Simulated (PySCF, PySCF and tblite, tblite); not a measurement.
# C₆H₉N: a scan of pyramidal angle

How do energy and shieldings of C₆H₉N (`C=CC1=CCNC1`) change along pyramidal angle?

Computed with tblite 0.8.0 (tight binding) and PySCF 2.14.0 (DFT, with response routines of our own); each step states its level. Atoms count from 0 throughout.

## 1. The molecule as given

16 atoms, charge 0, multiplicity 1; geometry from: force field or distance geometry start.

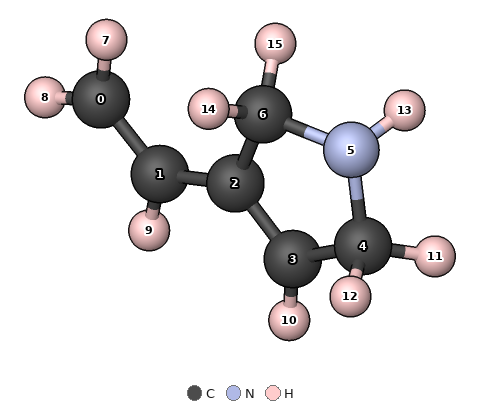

The starting geometry (carbon dark grey, nitrogen light blue, hydrogen pink), atoms numbered.

## 2. GFN2-xTB relaxation, start minimum

The job: settings as JSON, then the geometry in Å.

```
{"job": {"xc": "GFN2-xTB", "basis": "xTB", "kind": "relax"}, "charge": 0, "multiplicity": 1}
C      2.618300    -0.590200     0.151400
C      1.641300    -0.124400    -0.665400
C      0.282800     0.072400    -0.274300
C     -0.680800     0.560700    -1.090200
C     -1.976100     0.650500    -0.355900
N     -1.765400     0.014100     0.945100
C     -0.300800    -0.194300     1.070500
H      2.438100    -0.844000     1.194100
H      3.627800    -0.712300    -0.218100
H      1.904800     0.114100    -1.679500
H     -0.551700     0.852300    -2.112200
H     -2.774200     0.134300    -0.909800
H     -2.268100     1.701100    -0.219900
H     -2.196400    -0.904500     0.917600
H      0.101700     0.502400     1.822500
H     -0.108800    -1.223400     1.412900
```

Launch:

```sh
OMP_NUM_THREADS=1 python ens_run.py task.json out
```

This one command runs the whole study; its stages follow in the order run.

The log of the run:

```text
step      E/eV     max force
  0    -552.24129    1.993
  1    -552.27829    1.257
  2    -552.30113    0.208
  3    -552.30412    0.177
  4    -552.31016    0.199
  5    -552.31258    0.152
  6    -552.31484    0.124
  7    -552.31607    0.078
  8    -552.31705    0.087
  9    -552.31769    0.078
 10    -552.31818    0.045
 11    -552.31860    0.049
 12    -552.31893    0.045
 13    -552.31915    0.048
 14    -552.31931    0.038
 15    -552.31947    0.032
 16    -552.31968    0.037
 17    -552.31993    0.047
 18    -552.32020    0.048
 19    -552.32049    0.050
 20    -552.32081    0.054
 21    -552.32121    0.055
 22    -552.32161    0.048
 23    -552.32190    0.030
 24    -552.32205    0.029
 25    -552.32215    0.026
 26    -552.32225    0.024
 27    -552.32235    0.025
 28    -552.32244    0.025
 29    -552.32254    0.030
 30    -552.32265    0.030
 31    -552.32279    0.036
 32    -552.32292    0.031
 33    -552.32303    0.030
 34    -552.32315    0.037
 35    -552.32330    0.043
 36    -552.32349    0.039
 37    -552.32368    0.030
 38    -552.32384    0.033
 39    -552.32402    0.038
 40    -552.32425    0.041
 41    -552.32453    0.047
 42    -552.32481    0.035
 43    -552.32501    0.033
 44    -552.32515    0.030
 45    -552.32531    0.030
 46    -552.32548    0.033
 47    -552.32562    0.028
 48    -552.32573    0.032
 49    -552.32584    0.027
 50    -552.32596    0.029
 51    -552.32605    0.019
 52    -552.32611    0.016
 53    -552.32615    0.022
 54    -552.32619    0.018
 55    -552.32624    0.010
 56    -552.32625    0.009
 57    -552.32626    0.007
 58    -552.32626    0.006
 59    -552.32627    0.005
 60    -552.32628    0.006
 61    -552.32628    0.005
 62    -552.32629    0.006
 63    -552.32629    0.007
 64    -552.32630    0.007
 65    -552.32631    0.006
 66    -552.32632    0.006
 67    -552.32632    0.005
 68    -552.32633    0.005
 69    -552.32634    0.005
 70    -552.32634    0.005
 71    -552.32634    0.005
 72    -552.32635    0.004
 73    -552.32635    0.004
 74    -552.32635    0.004
 75    -552.32635    0.003
```

Gain 0.085 eV; displacement 0.10 Å root mean square.

## 3. Relaxed scan, pyramidal angle

The job: settings as JSON, then the geometry in Å.

```
{"job": {"xc": "GFN2-xTB", "basis": "xTB", "coordinate": [["t", [13, 4, 6, 5], 0.3333333333333333], ["t", [4, 6, 13, 5], 0.3333333333333333], ["t", [6, 13, 4, 5], 0.3333333333333333]], "kind": "drive"}, "charge": 0, "multiplicity": 1}
C      2.600273    -0.579060     0.168687
C      1.656683    -0.162892    -0.669993
C      0.276947     0.061921    -0.314920
C     -0.688939     0.544536    -1.100613
C     -1.977038     0.655877    -0.337467
N     -1.753865    -0.094885     0.901769
C     -0.301046    -0.193590     1.062283
H      2.393710    -0.782747     1.205558
H      3.616577    -0.726108    -0.154199
H      1.903416     0.038750    -1.705145
H     -0.599967     0.850741    -2.127050
H     -2.842075     0.281578    -0.889114
H     -2.171703     1.707600    -0.082912
H     -2.142509    -1.026803     0.800809
H      0.031876     0.592908     1.752205
H     -0.009938    -1.158882     1.478690
```

The log of the run:

```text
point  coordinate     E/eV
  0    -37.300     -552.32630
  1    -26.800     -552.29733
  2    -13.900     -552.20688
  3     -0.000     -552.15702
  4     13.900     -552.20703
  5     26.800     -552.29785
  6     36.200     -552.29774
  7     44.900     -552.23961
```

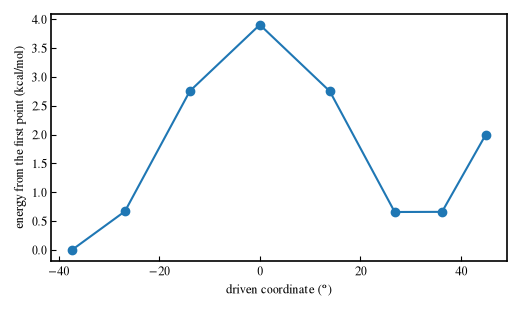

Energy along the scan.

## 4. Relaxed scan, pyramidal angle

job is that of step 3.

The log of the run:

```text
point  coordinate     E/eV
  0    -44.900     -552.23960
```

## 5. Shieldings, coordinate held at 44.9: PBE0/pcSseg-1

The job: settings as JSON, then the geometry in Å.

```
{"job": {"kind": "nmr", "xc": "PBE0", "basis": "pcSseg-1", "every": 1, "pop": false}, "charge": 0, "multiplicity": 1}
C      2.592659    -0.549562     0.192153
C      1.684687     0.052628    -0.569412
C      0.269400     0.090294    -0.295085
C     -0.695404     0.594522    -1.068253
C     -2.030754     0.379890    -0.419771
N     -1.741830     0.069548     0.997677
C     -0.377652    -0.497610     0.940390
H      2.328050    -1.070835     1.096344
H      3.636580    -0.549066    -0.069943
H      1.988831     0.557820    -1.477880
H     -0.588957     1.057664    -2.032086
H     -2.529427    -0.488723    -0.872008
H     -2.707485     1.232165    -0.502595
H     -1.557158     1.001116     1.372658
H      0.162056    -0.287501     1.864215
H     -0.455570    -1.586650     0.828335
```

The log of the run:

```text
coarse grid: 13160 points
cycle   1  E = -288.2898731705  dE =  9.962e-01  |g| = 3.721e-01  |ddm| = 3.681e+00
cycle   2  E = -288.2955175909  dE = -5.644e-03  |g| = 3.612e-01  |ddm| = 8.117e-01
cycle   3  E = -288.3273959384  dE = -3.188e-02  |g| = 6.042e-02  |ddm| = 4.051e-01
cycle   4  E = -288.3279464042  dE = -5.505e-04  |g| = 3.074e-02  |ddm| = 7.148e-02
cycle   5  E = -288.3281593989  dE = -2.130e-04  |g| = 8.947e-03  |ddm| = 3.714e-02
cycle   6  E = -288.3281765571  dE = -1.716e-05  |g| = 3.838e-03  |ddm| = 1.177e-02
cycle   7  E = -288.3281803126  dE = -3.756e-06  |g| = 2.779e-04  |ddm| = 4.177e-03
final grid: 126592 points
cycle   8  E = -288.3692411940  dE = -3.897e-05  |g| = 7.978e-03  |ddm| = 4.021e-02
cycle   9  E = -288.3692388224  dE =  2.372e-06  |g| = 8.695e-03  |ddm| = 1.629e-02
cycle  10  E = -288.3692579050  dE = -1.908e-05  |g| = 7.929e-04  |ddm| = 8.758e-03
cycle  11  E = -288.3692580336  dE = -1.286e-07  |g| = 2.912e-04  |ddm| = 8.948e-04
cycle  12  E = -288.3692580528  dE = -1.921e-08  |g| = 8.844e-05  |ddm| = 2.902e-04
cycle  13  E = -288.3692580546  dE = -1.781e-09  |g| = 2.727e-05  |ddm| = 1.058e-04
cycle  14  E = -288.3692580547  dE = -1.828e-10  |g| = 5.439e-06  |ddm| = 3.272e-05
converged SCF energy = -288.3692580547

GIAO shielding tensors (ppm)
atom      isotropic    diamagn.    paramagn.     s11        s22        s33       span
  0 C       65.846     255.581    -189.735    -39.049     70.130    166.457    205.506
  1 C       48.011     250.827    -202.816    -67.053     51.979    159.107    226.160
  2 C       34.442     261.424    -226.983    -66.854     35.222    134.957    201.811
  3 C       46.128     254.013    -207.885    -47.004     48.147    137.240    184.244
  4 C      125.991     247.397    -121.406     90.936    132.129    154.909     63.973
  5 N      202.581     320.690    -118.108    166.641    199.682    241.422     74.781
  6 C      128.663     245.005    -116.342     95.555    132.583    157.852     62.297
  7 H       26.405      32.554      -6.148     23.558     24.773     30.885      7.327
  8 H       26.305      28.225      -1.921     24.424     25.200     29.290      4.866
  9 H       24.733      31.204      -6.471     22.325     23.644     28.231      5.906
 10 H       25.540      33.645      -8.105     24.083     25.104     27.432      3.349
 11 H       27.943      28.784      -0.841     23.578     26.473     33.778     10.199
 12 H       28.088      29.207      -1.119     23.871     26.431     33.961     10.090
 13 H       30.692      33.235      -2.543     22.222     30.208     39.646     17.425
 14 H       28.065      31.309      -3.244     23.388     27.622     33.184      9.796
 15 H       28.078      30.048      -1.971     23.442     27.438     33.353      9.911
```

Wall time 14 s (1 thread of Intel Xeon 6975P-C, shared host); peak memory 0.73 GiB.

This run: HOMO -6.58 eV, LUMO -0.83 eV; dipole 1.41 D.

## 6. Shieldings, coordinate held at -0: PBE0/pcSseg-1

The job: settings as JSON, then the geometry in Å.

```
{"job": {"kind": "nmr", "xc": "PBE0", "basis": "pcSseg-1", "every": 1, "pop": false}, "charge": 0, "multiplicity": 1}
C      2.625824    -0.553192     0.155888
C      1.692348    -0.058510    -0.650755
C      0.292953     0.067178    -0.319559
C     -0.663837     0.565202    -1.107437
C     -1.997584     0.549199    -0.435799
N     -1.679033    -0.014943     0.842536
C     -0.294787    -0.354798     1.002590
H      2.395082    -0.910758     1.144901
H      3.657489    -0.614257    -0.145802
H      1.961954     0.290713    -1.639831
H     -0.536672     0.941488    -2.107017
H     -2.722757    -0.061062    -1.004905
H     -2.420851     1.567088    -0.359757
H     -2.359114    -0.159362     1.558935
H      0.178623     0.187404     1.838568
H     -0.141170    -1.434273     1.175454
```

The log of the run:

```text
coarse grid: 13160 points
cycle   1  E = -288.2847644097  dE =  1.076e+00  |g| = 3.939e-01  |ddm| = 3.706e+00
cycle   2  E = -288.2805517994  dE =  4.213e-03  |g| = 4.385e-01  |ddm| = 8.137e-01
cycle   3  E = -288.3259019448  dE = -4.535e-02  |g| = 5.052e-02  |ddm| = 4.331e-01
cycle   4  E = -288.3262820758  dE = -3.801e-04  |g| = 2.667e-02  |ddm| = 5.808e-02
cycle   5  E = -288.3264360121  dE = -1.539e-04  |g| = 7.136e-03  |ddm| = 2.439e-02
cycle   6  E = -288.3264466742  dE = -1.066e-05  |g| = 2.921e-03  |ddm| = 8.410e-03
cycle   7  E = -288.3264488308  dE = -2.157e-06  |g| = 2.645e-04  |ddm| = 2.768e-03
final grid: 126592 points
cycle   8  E = -288.3672136140  dE = -3.516e-05  |g| = 7.704e-03  |ddm| = 3.560e-02
cycle   9  E = -288.3672104600  dE =  3.154e-06  |g| = 8.674e-03  |ddm| = 1.574e-02
cycle  10  E = -288.3672290782  dE = -1.862e-05  |g| = 8.201e-04  |ddm| = 8.448e-03
cycle  11  E = -288.3672292169  dE = -1.386e-07  |g| = 2.269e-04  |ddm| = 7.912e-04
cycle  12  E = -288.3672292275  dE = -1.059e-08  |g| = 7.667e-05  |ddm| = 2.239e-04
cycle  13  E = -288.3672292287  dE = -1.277e-09  |g| = 3.134e-05  |ddm| = 9.050e-05
cycle  14  E = -288.3672292290  dE = -2.392e-10  |g| = 3.836e-06  |ddm| = 2.962e-05
converged SCF energy = -288.3672292290

GIAO shielding tensors (ppm)
atom      isotropic    diamagn.    paramagn.     s11        s22        s33       span
  0 C       66.827     255.300    -188.473    -38.653     72.302    166.832    205.485
  1 C       47.266     250.316    -203.050    -68.043     52.597    157.245    225.289
  2 C       39.350     259.803    -220.454    -63.053     47.997    133.104    196.157
  3 C       49.305     253.453    -204.149    -43.069     56.344    134.639    177.708
  4 C      127.706     244.099    -116.393    109.079    120.105    153.935     44.856
  5 N      252.319     324.779     -72.460    159.945    260.466    336.545    176.600
  6 C      130.936     243.019    -112.082    113.520    121.859    157.430     43.910
  7 H       26.586      32.282      -5.696     23.765     25.021     30.972      7.208
  8 H       26.360      27.970      -1.609     24.468     25.299     29.315      4.847
  9 H       24.809      30.916      -6.107     22.814     23.432     28.181      5.367
 10 H       25.682      32.829      -7.148     24.748     24.774     27.523      2.775
 11 H       27.043      27.746      -0.703     22.329     25.390     33.411     11.082
 12 H       27.049      27.776      -0.727     22.367     25.382     33.400     11.033
 13 H       32.217      32.479      -0.263     21.643     31.129     43.878     22.235
 14 H       27.116      30.029      -2.913     21.817     26.799     32.732     10.916
 15 H       27.113      29.961      -2.848     21.774     26.800     32.764     10.989
```

Run time: 13 s. Hardware: 1 thread of Intel Xeon 6975P-C, shared host; peak memory 0.84 GiB.

In short: HOMO -5.57 eV, LUMO -0.65 eV; dipole 0.46 D.

## 7. Shieldings, coordinate held at -44.9: PBE0/pcSseg-1

The job: settings as JSON, then the geometry in Å.

```
{"job": {"kind": "nmr", "xc": "PBE0", "basis": "pcSseg-1", "every": 1, "pop": false}, "charge": 0, "multiplicity": 1}
C      2.587627    -0.584884     0.176246
C      1.641978    -0.181853    -0.666679
C      0.264014     0.051920    -0.311455
C     -0.707232     0.524414    -1.096372
C     -1.973838     0.667222    -0.306973
N     -1.781145    -0.150469     0.910937
C     -0.311218    -0.164230     1.071677
H      2.383924    -0.775236     1.216456
H      3.603283    -0.736653    -0.146966
H      1.885531     0.005682    -1.705382
H     -0.634695     0.808357    -2.129973
H     -2.872077     0.360535    -0.845235
H     -2.105591     1.715906    -0.005878
H     -1.952995    -1.090299     0.550471
H     -0.021561     0.670020     1.723518
H      0.012265    -1.092101     1.544358
```

The log of the run:

```text
coarse grid: 13160 points
cycle   1  E = -288.2903257402  dE =  9.968e-01  |g| = 3.719e-01  |ddm| = 3.680e+00
cycle   2  E = -288.2960094255  dE = -5.684e-03  |g| = 3.607e-01  |ddm| = 8.109e-01
cycle   3  E = -288.3278183771  dE = -3.181e-02  |g| = 6.013e-02  |ddm| = 4.046e-01
cycle   4  E = -288.3283629616  dE = -5.446e-04  |g| = 3.057e-02  |ddm| = 7.110e-02
cycle   5  E = -288.3285731768  dE = -2.102e-04  |g| = 8.912e-03  |ddm| = 3.698e-02
cycle   6  E = -288.3285901771  dE = -1.700e-05  |g| = 3.832e-03  |ddm| = 1.174e-02
cycle   7  E = -288.3285939256  dE = -3.749e-06  |g| = 2.786e-04  |ddm| = 4.163e-03
final grid: 126592 points
cycle   8  E = -288.3692796197  dE = -3.677e-05  |g| = 7.781e-03  |ddm| = 3.872e-02
cycle   9  E = -288.3692774818  dE =  2.138e-06  |g| = 8.454e-03  |ddm| = 1.565e-02
cycle  10  E = -288.3692955006  dE = -1.802e-05  |g| = 6.908e-04  |ddm| = 8.350e-03
cycle  11  E = -288.3692955971  dE = -9.647e-08  |g| = 2.594e-04  |ddm| = 8.094e-04
cycle  12  E = -288.3692956119  dE = -1.480e-08  |g| = 8.675e-05  |ddm| = 2.622e-04
cycle  13  E = -288.3692956136  dE = -1.729e-09  |g| = 2.603e-05  |ddm| = 1.038e-04
cycle  14  E = -288.3692956138  dE = -1.719e-10  |g| = 5.464e-06  |ddm| = 3.009e-05
converged SCF energy = -288.3692956138

GIAO shielding tensors (ppm)
atom      isotropic    diamagn.    paramagn.     s11        s22        s33       span
  0 C       65.779     255.596    -189.816    -39.131     70.109    166.360    205.491
  1 C       48.031     250.827    -202.796    -67.037     52.021    159.110    226.147
  2 C       34.511     261.415    -226.904    -66.870     35.495    134.908    201.779
  3 C       46.140     254.028    -207.888    -47.022     48.394    137.048    184.070
  4 C      126.045     247.367    -121.322     90.959    132.268    154.907     63.948
  5 N      202.817     320.673    -117.855    166.901    199.944    241.607     74.706
  6 C      128.814     244.992    -116.177     95.853    132.521    158.069     62.217
  7 H       26.399      32.561      -6.162     23.570     24.742     30.886      7.316
  8 H       26.296      28.219      -1.923     24.436     25.176     29.276      4.840
  9 H       24.730      31.201      -6.471     22.318     23.643     28.230      5.912
 10 H       25.541      33.662      -8.121     24.086     25.100     27.436      3.350
 11 H       28.093      29.210      -1.117     23.875     26.444     33.961     10.086
 12 H       27.945      28.785      -0.840     23.579     26.468     33.787     10.208
 13 H       30.686      33.227      -2.541     22.197     30.206     39.655     17.458
 14 H       28.084      30.032      -1.949     23.449     27.444     33.358      9.910
 15 H       28.050      31.317      -3.267     23.354     27.610     33.186      9.832
```

Wall time 13 s (1 thread of Intel Xeon 6975P-C, shared host); peak memory 0.82 GiB.

In short: HOMO -6.58 eV, LUMO -0.83 eV; dipole 1.42 D.

## 8. Shieldings, coordinate held at 26.8: PBE0/pcSseg-1

The job: settings as JSON, then the geometry in Å.

```
{"job": {"kind": "nmr", "xc": "PBE0", "basis": "pcSseg-1", "every": 1, "pop": false}, "charge": 0, "multiplicity": 1}
C      2.625372    -0.548794     0.159341
C      1.692823    -0.060475    -0.652437
C      0.290857     0.053079    -0.329752
C     -0.666736     0.551856    -1.115334
C     -1.996522     0.524474    -0.435604
N     -1.733343    -0.253667     0.759748
C     -0.305249    -0.372189     0.987810
H      2.391796    -0.907130     1.147415
H      3.657861    -0.608237    -0.139548
H      1.964157     0.288928    -1.640930
H     -0.542400     0.944226    -2.108887
H     -2.762946     0.029374    -1.046544
H     -2.348934     1.552687    -0.234668
H     -2.292506    -0.028650     1.567571
H      0.072066     0.269594     1.802661
H     -0.054057    -1.411021     1.233429
```

The log of the run:

```text
coarse grid: 13160 points
cycle   1  E = -288.2884044816  dE =  1.040e+00  |g| = 3.921e-01  |ddm| = 3.690e+00
cycle   2  E = -288.2871536911  dE =  1.251e-03  |g| = 4.201e-01  |ddm| = 8.387e-01
cycle   3  E = -288.3293834594  dE = -4.223e-02  |g| = 5.568e-02  |ddm| = 4.386e-01
cycle   4  E = -288.3298617799  dE = -4.783e-04  |g| = 2.661e-02  |ddm| = 6.100e-02
cycle   5  E = -288.3300124252  dE = -1.506e-04  |g| = 7.847e-03  |ddm| = 2.593e-02
cycle   6  E = -288.3300247467  dE = -1.232e-05  |g| = 3.500e-03  |ddm| = 9.653e-03
cycle   7  E = -288.3300278776  dE = -3.131e-06  |g| = 2.866e-04  |ddm| = 3.358e-03
final grid: 126592 points
cycle   8  E = -288.3708603254  dE = -3.457e-05  |g| = 7.867e-03  |ddm| = 3.604e-02
cycle   9  E = -288.3708571259  dE =  3.199e-06  |g| = 8.817e-03  |ddm| = 1.631e-02
cycle  10  E = -288.3708764408  dE = -1.931e-05  |g| = 8.123e-04  |ddm| = 8.822e-03
cycle  11  E = -288.3708765775  dE = -1.366e-07  |g| = 2.309e-04  |ddm| = 8.064e-04
cycle  12  E = -288.3708765886  dE = -1.112e-08  |g| = 7.345e-05  |ddm| = 2.220e-04
cycle  13  E = -288.3708765897  dE = -1.141e-09  |g| = 3.108e-05  |ddm| = 8.773e-05
cycle  14  E = -288.3708765900  dE = -2.360e-10  |g| = 4.301e-06  |ddm| = 2.949e-05
converged SCF energy = -288.3708765900

GIAO shielding tensors (ppm)
atom      isotropic    diamagn.    paramagn.     s11        s22        s33       span
  0 C       66.329     255.362    -189.033    -39.026     71.312    166.701    205.727
  1 C       47.342     250.172    -202.830    -67.806     52.168    157.663    225.470
  2 C       39.231     260.116    -220.885    -63.621     48.984    132.329    195.951
  3 C       49.297     253.157    -203.859    -43.179     56.901    134.171    177.350
  4 C      127.075     245.266    -118.191    103.830    122.710    154.687     50.857
  5 N      236.668     321.175     -84.507    160.391    238.075    311.539    151.147
  6 C      130.377     243.845    -113.468    108.360    124.424    158.348     49.988
  7 H       26.557      32.355      -5.797     23.701     24.983     30.987      7.286
  8 H       26.335      28.000      -1.664     24.459     25.263     29.284      4.825
  9 H       24.806      30.915      -6.109     22.764     23.466     28.189      5.426
 10 H       25.714      32.920      -7.206     24.740     24.800     27.603      2.863
 11 H       27.285      27.818      -0.533     22.512     25.672     33.670     11.159
 12 H       27.331      28.599      -1.268     23.033     25.814     33.146     10.114
 13 H       31.615      31.923      -0.308     21.760     30.932     42.154     20.395
 14 H       27.430      30.591      -3.161     22.571     27.168     32.552      9.982
 15 H       27.320      30.145      -2.825     21.923     27.052     32.984     11.061
```

Run time: 13 s. Hardware: 1 thread of Intel Xeon 6975P-C, shared host; peak memory 0.82 GiB.

In short: HOMO -5.88 eV, LUMO -0.70 eV; dipole 1.01 D.

[end of part 1 of 4]
